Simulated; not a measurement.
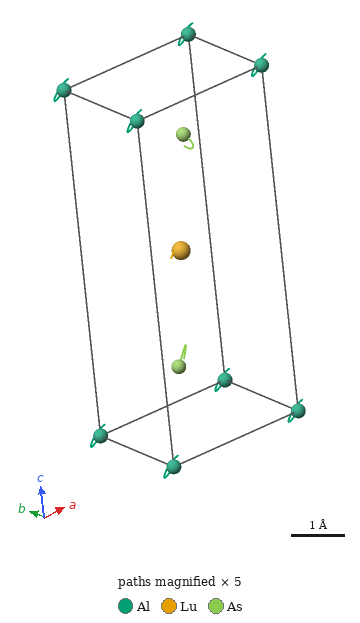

First-principles dynamics of a 4-atom cell of LuAlAs₂, 80 fs long. Lines trace each atom's path, in the colour of its element; spheres stand at the starting positions. The excursions are magnified 5 times. Seen slightly off an axis in the reduced simulation cell.

All numbers below come from DFT, PBEsol, plane waves, PAW. Set-up: plane-wave cutoff 420 eV; k-point mesh 4 × 4 × 4; Fermi-Dirac smearing 0.02 eV; constant energy (NVE); velocities drawn for 200 K; time step 2 fs.

Q: Describe the motion.

A: Root-mean-square distances from the starting positions over the second half, with the common drift of all atoms taken out: Al 0.07 Å, As 0.07 Å, Lu 0.04 Å. The run lasts only 80 fs, too short to tell vibration from diffusion. With so few atoms the kinetic temperature swings widely, between 20 and 200 K; its mean in the second half is 80 K. The first frame carries almost no forces, so kinetic energy first flows into potential energy: the temperature drops from 200 to 23 K within 42 fs, and without a thermostat its mean stays below the start. The potential energy still changes at the end, so equilibrium isn't shown. The potential energy in the second half lies on average 11.9 meV per atom above the first frame.

Cost: 31 s on 4 threads of Intel(R) Xeon(R) 6975P-C (Granite Rapids) (shared host), peak memory 0.51 GiB.
